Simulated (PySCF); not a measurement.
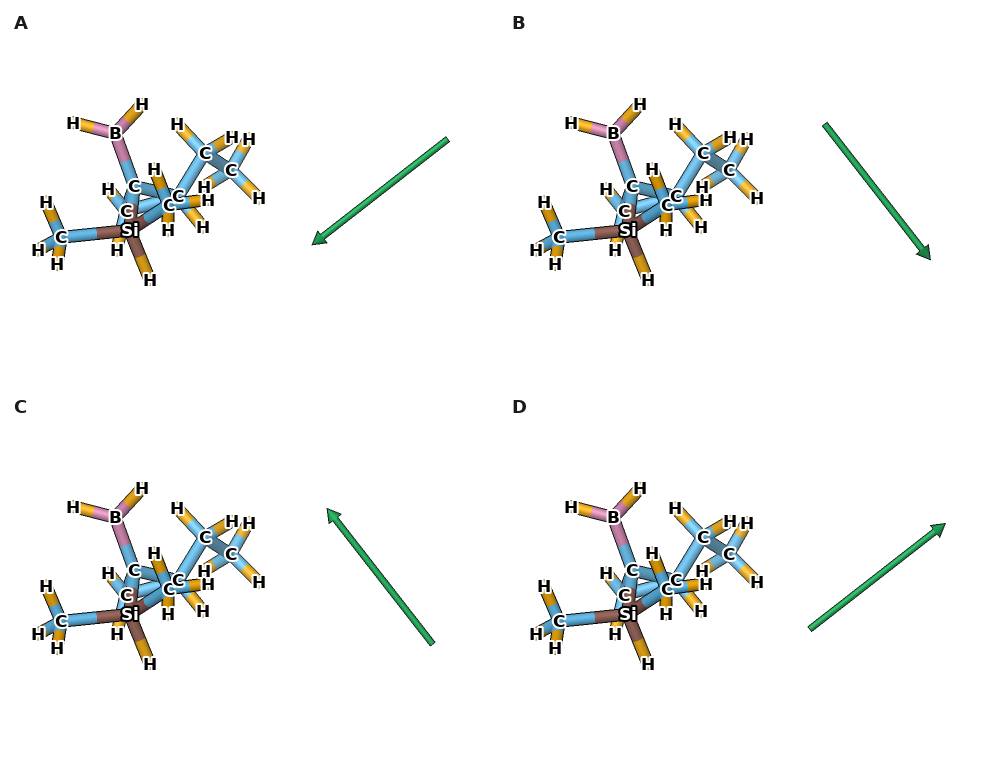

The same molecule four times, each with an arrow. Computed geometry: GFN2-xTB optimisation. No frequency run is at hand to confirm it as a minimum. Method: PBE0/pcSseg-1, gas phase (PySCF 2.14.0).

Which arrow points along the dipole moment, from the negative to the positive end?

B. The dipole moment is 0.57 D.

The geometry is semi-empirical. Around B, Si such bond lengths and angles can be off by a tenth of an ångström or more and by several degrees, and values that hang on the shape move with them.

The PBE0/pcSseg-1 NMR shielding run behind this (26 atoms in its input) needed 98 s (wall time) on one thread of Arm Neoverse N1, with a peak memory of 1.2 GiB. The host was shared with other jobs, which can slow a run.
